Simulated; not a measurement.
# States layer by layer in 1T-TiSe₂ bilayer

The density of states of 1T-TiSe₂ bilayer, projected onto the atoms of each layer (LDA, 18 × 18 k-points in the plane). Symbols along the top name the layers, the dashed line is the Fermi level. The brightest or darkest 1 % of values share one colour.

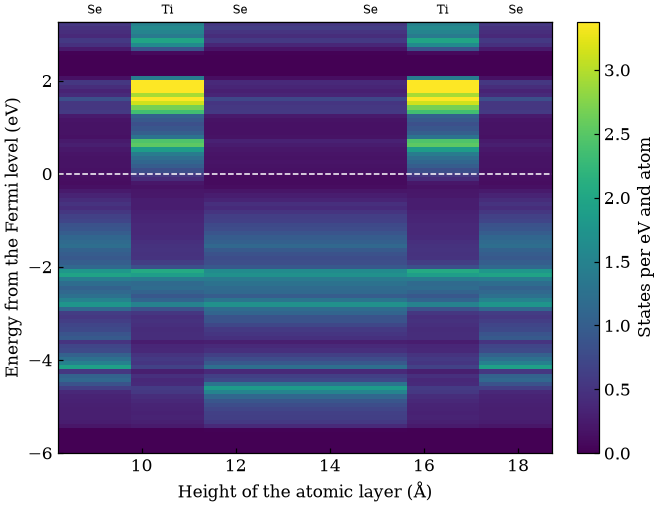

Within 1 eV of the Fermi level the Ti layers at 10.6 and 16.4 Å have the most states, 0.85 per eV and atom, and the Se layers at 12.1 and 14.9 Å the fewest, 0.24. Only some of the empty bands were computed, so the map stops below the last of them and may lack states near its top.

The run (SCF, bands and DOS, LDA, TiSe2, 6 atoms, k-mesh 18×18×1, cutoff 420 eV) took 40 s on 4 threads of Arm Neoverse V1, shared host.
